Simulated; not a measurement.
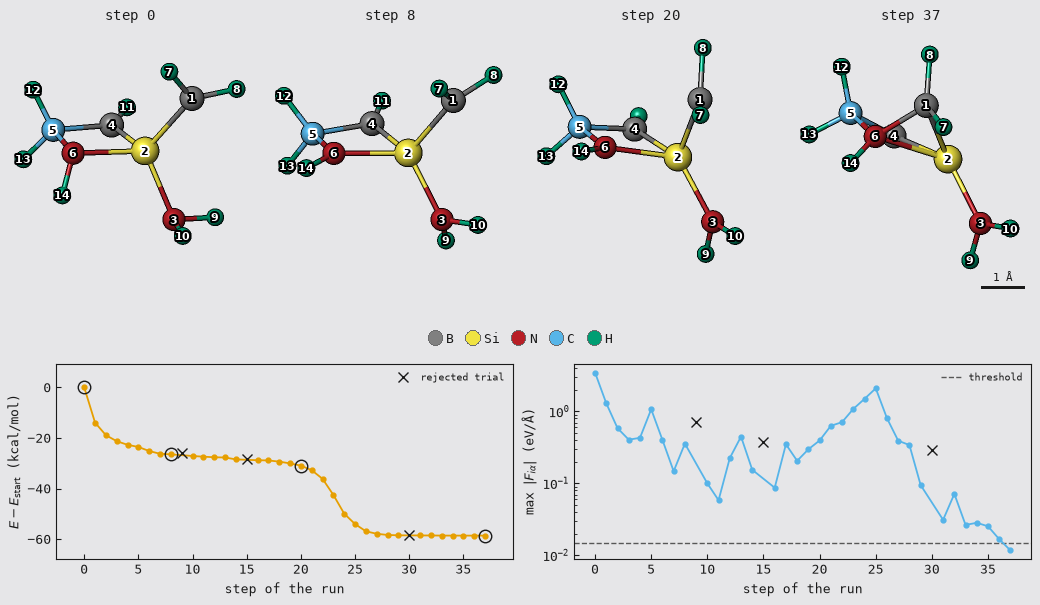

Frames of a relaxation of CH$_{8}$B$_{2}$N$_{2}$Si, marked on the history of the run. The picture is a ball-and-stick view, seen at a tilt.

The run was meant to prepare an end point of a later path (torsion) calculation, from a guessed geometry; whether the relaxed structure still is that end point isn't judged here.

The calculation used RKS PBE/def2-SVP. (no spin polarisation; force threshold 0.015 eV/Å; at most 40 steps)

Describe the path.

H8 moves most after the best rigid fit: 2.21 Å. Largest moves by element: H 2.21 Å, B 1.09 Å, Si 0.74 Å, N 0.66 Å, C 0.57 Å. Among the contacts that change: B1–N6 3.140 → 1.529 Å, Si2–N6 1.771 → 2.039 Å, Si2–B4 1.860 → 1.960 Å, B1–Si2 1.979 → 2.074 Å. New bonds form: B1–N6 (3.14 → 1.53 Å). Among the angles between lasting bonds that change: B1–Si2–N6 113.6° → 43.6°, Si2–N6–H14 106.1° → 125.2°, N3–Si2–B4 112.2° → 130.7°. The energy falls by 58.6 kcal/mol in 34 accepted moves (37 points after the start). The largest force component goes from 3.5 to 0.012 eV/Å. The line search rejected the trial steps at points 9, 15, 30 of the run, counted from 0. From step 0 to 8: H atoms move most (0.90 Å), energy −26.5 kcal/mol. From step 8 to 20: H8 moves most (1.38 Å), energy −4.46 kcal/mol. From step 20 to 37: B1 moves most (0.78 Å), energy −27.7 kcal/mol.

Time and hardware: the PBE/def2-SVP relaxation behind this (14 atoms in its input) needed 2 min on 2 threads of Arm Neoverse V1, with a peak memory of 0.17 GiB. Launch command: `dft run input.yaml --threads 2 --pin off --max-ram 3072MiB --backend cpu --events-out ev --progress --plain --runs-dir out`. The host was shared, so the time is rough. The program was a development build.
